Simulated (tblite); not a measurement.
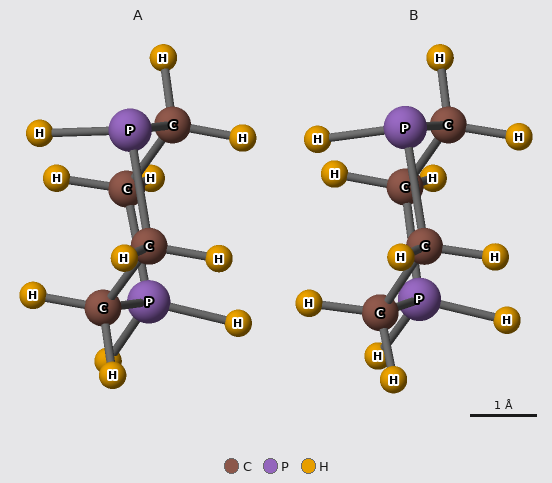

Two geometries of C4H11P2 (charge +1), drawn at one scale. One is the start of a relaxation, the other its converged end. The picture is a ball-and-stick view, seen from a free direction.

Method: GFN2-xTB geometry optimisation, gas phase in tblite 0.8.0. 

### Which one is relaxed?

Structure B is the relaxed one. The largest moves after the best rigid fit, 0.15 Å, are those of H atoms. By element the largest moves are H 0.15 Å, P 0.09 Å, C 0.09 Å. Near-neighbour distances that change, for instance: C–P 1.841 → 1.877 Å, H–P 1.408 → 1.376 Å, C–P 1.827 → 1.807 Å, C–C 1.519 → 1.534 Å. Among the angles between lasting bonds that change: C–P–C 100.6° → 109.5°, C–P–H 99.6° → 94.6°, C–C–P 112.3° → 116.7°. Over 48 geometry steps the energy falls by 0.228 eV. The run took 0.47 s on 1 thread of Arm Neoverse N1 (shared host).
